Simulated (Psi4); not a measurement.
# HfH4 (SMILES [H][Hf]([H])([H])[H]) at SCAN/def2-TZVP (core potential, sweep point 3)

Aim: the vertical ionisation energy of HfH4 at SCAN/def2-TZVP (core potential, sweep point 3), from 2 runs. 

The results are computed with Psi4 1.11.

## 1. Starting point

HfH4: 5 atoms, total charge 0, spin state singlet. As SMILES, `[H][Hf]([H])([H])[H]`. The shape comes from GFN2-xTB, which is rough for such elements, and wasn't checked as a minimum.

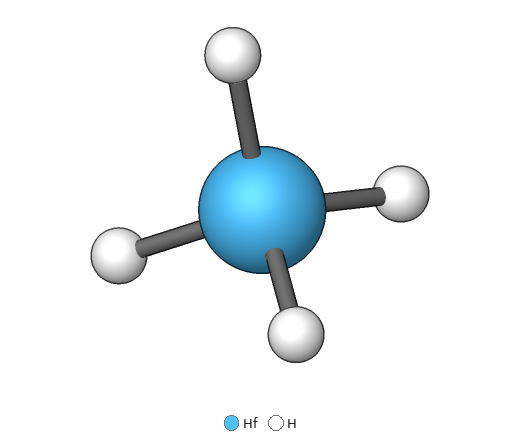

The structure, seen from a chosen angle (hafnium blue, hydrogen white).

## 2. A single-point energy at SCAN/def2-TZVP (core potential, sweep point 3)

input.dat reads:

```
memory 1.6 GB

molecule mol {
  0 1
  Hf     0.00013228     0.00034015    -0.00026456
  H      0.01970984    -0.03356154     3.52169361
  H      3.31310564     0.01942638    -1.19266285
  H     -1.67429735     2.88253154    -1.13738836
  H     -1.65865041    -2.86875544    -1.19137784
  units au
  symmetry c1
}

set {
  puream true
  scf_type pk
  dft_radial_points 99
  dft_spherical_points 590
}

e, wfn = energy('scan/def2-TZVP', return_wfn=True)
```

Launch:

```sh
$ psi4 input.dat output.dat -n 1
```

output.dat:

```text
[...]
    !!!  WARNING: ECP capability is in beta. Please check occupations closely.  !!!
[...]
  Running in c1 symmetry.
[...]
  Nuclear repulsion =   14.673090968919292
[...]
  Multiplicity = 1
[...]
  Nalpha       = 8
  Nbeta        = 8
[...]
    Number of basis functions: 64
[...]
   @RKS iter   1:   -50.30814505209256   -5.08365e-01   3.24644e-03 DIIS/ADIIS
[...]
   @RKS iter   7:   -50.34310807149577   -3.41513e-08   6.07622e-07 DIIS
[...]
    Orbital Energies [Eh]
    ---------------------
    Doubly Occupied:
       1A     -2.457880     2A     -1.306505     3A     -1.306495
       4A     -1.306485     5A     -0.324093     6A     -0.274959
       7A     -0.274943     8A     -0.274923
[...]
  @RKS Final Energy:   -50.34310807149577
   => Energetics <=
    Nuclear Repulsion Energy =             14.6730909689192917
    One-Electron Energy =                -110.2294542214133202
    Two-Electron Energy =                  52.5389517298372652
    DFT Exchange-Correlation Energy =      -7.3256965488390096
    Empirical Dispersion Energy =           0.0000000000000000
    VV10 Nonlocal Energy =                  0.0000000000000000
    Total Energy =                        -50.3431080714957702
[...]
 Multipole Moments:
 ------------------------------------------------------------------------------------
     Multipole            Electronic (a.u.)      Nuclear  (a.u.)        Total (a.u.)
 ------------------------------------------------------------------------------------
 L = 1.  Multiply by 2.5417464519 to convert [e a0] to [Debye]
 Dipole X            :          0.0009060           -0.0006034            0.0003026
 Dipole Y            :          0.0022007           -0.0015689            0.0006318
 Dipole Z            :         -0.0018438            0.0012069           -0.0006370
 Magnitude           :                                                    0.0009468
[...]
```

Run time: 10 s. Hardware: 1 thread of Intel Xeon 6975P-C (Granite Rapids), shared host; peak memory 0.87 GiB.

## 3. The doublet cation, same level

h4hf.in reads:

```
memory 1600 MB

molecule {
  1 2
  Hf     0.00013228     0.00034015    -0.00026456
  H      0.01970984    -0.03356154     3.52169361
  H      3.31310564     0.01942638    -1.19266285
  H     -1.67429735     2.88253154    -1.13738836
  H     -1.65865041    -2.86875544    -1.19137784
  units au
  symmetry c1
}

set basis def2-TZVP
set reference uks
set puream true
set scf_type pk
set dft_radial_points 99
set dft_spherical_points 590
set maxiter 150

e, wfn = energy("scan", return_wfn=True)
print_variables()
```

Launch:

```sh
$ psi4 -n 1 h4hf.in h4hf.out
```

h4hf.out:

```text
[...]
    !!!  WARNING: ECP capability is in beta. Please check occupations closely.  !!!
[...]
  Running in c1 symmetry.
[...]
  Nuclear repulsion =   14.673090968919292
[...]
  Multiplicity = 2
[...]
  Nalpha       = 8
  Nbeta        = 7
[...]
    Number of basis functions: 64
[...]
   @UKS iter   1:   -49.88516252325487   -8.53827e-02   4.07302e-03 DIIS/ADIIS
[...]
   @UKS iter  27:   -49.95760803417965   -7.99350e-08   5.16032e-07 DIIS
[...]
   @S^2 Observed:                7.640287143E-01
[...]
    Orbital Energies [Eh]
    ---------------------
    Alpha Occupied:
       1A     -2.720900     2A     -1.571972     3A     -1.571952
       4A     -1.561427     5A     -0.577470     6A     -0.539711
       7A     -0.535272     8A     -0.535209
    Alpha Virtual:
       9A     -0.353685    10A     -0.349881    11A     -0.303572
      12A     -0.298233    13A     -0.298185    14A     -0.123221
      15A     -0.077222    16A     -0.077150    17A     -0.075775
      18A     -0.075636    19A     -0.009965    20A     -0.006909
      21A      0.056802    22A      0.056868    23A      0.058418
      24A      0.154977    25A      0.155137    26A      0.155903
[...]
  @UKS Final Energy:   -49.95760803417965
   => Energetics <=
    Nuclear Repulsion Energy =             14.6730909689192917
    One-Electron Energy =                -106.1383117039007402
    Two-Electron Energy =                  48.5258490601033685
    DFT Exchange-Correlation Energy =      -7.0182363593015724
    Empirical Dispersion Energy =           0.0000000000000000
    VV10 Nonlocal Energy =                  0.0000000000000000
    Total Energy =                        -49.9576080341796498
[...]
 Multipole Moments:
 ------------------------------------------------------------------------------------
     Multipole            Electronic (a.u.)      Nuclear  (a.u.)        Total (a.u.)
 ------------------------------------------------------------------------------------
 L = 1.  Multiply by 2.5417464519 to convert [e a0] to [Debye]
 Dipole X            :          0.0002710           -0.0006034           -0.0003324
 Dipole Y            :          0.0018669           -0.0015689            0.0002980
 Dipole Z            :         -0.0005627            0.0012069            0.0006442
 Magnitude           :                                                    0.0007838
[...]
```

It took 39 s on 1 thread of Intel Xeon 6975P-C (Granite Rapids), shared host; peak memory 0.87 GiB.

## 4. Results

Level: SCAN/def2-TZVP (core potential, sweep point 3).

```
                                          quantity         value
                        singlet HfH4: total energy  -50.34311 Eh
                       singlet HfH4: dipole moment        0.00 D
                         singlet HfH4: HOMO energy      -7.48 eV
                         singlet HfH4: LUMO energy      -2.90 eV
                       singlet HfH4: HOMO–LUMO gap       4.58 eV
                      doublet cation: total energy  -49.95761 Eh
doublet cation: HOMO energy (highest over α and β)     -13.73 eV
 doublet cation: LUMO energy (lowest over α and β)     -13.53 eV
                              doublet cation: ⟨S²⟩         0.764
vertical ionisation energy (to the doublet cation)     10.490 eV
```

**Reading.** Removing an electron at fixed nuclei costs 10.49 eV (242 kcal/mol). −ε(HOMO) before ionisation, 7.48 eV, is 3.01 eV below this ionisation energy.
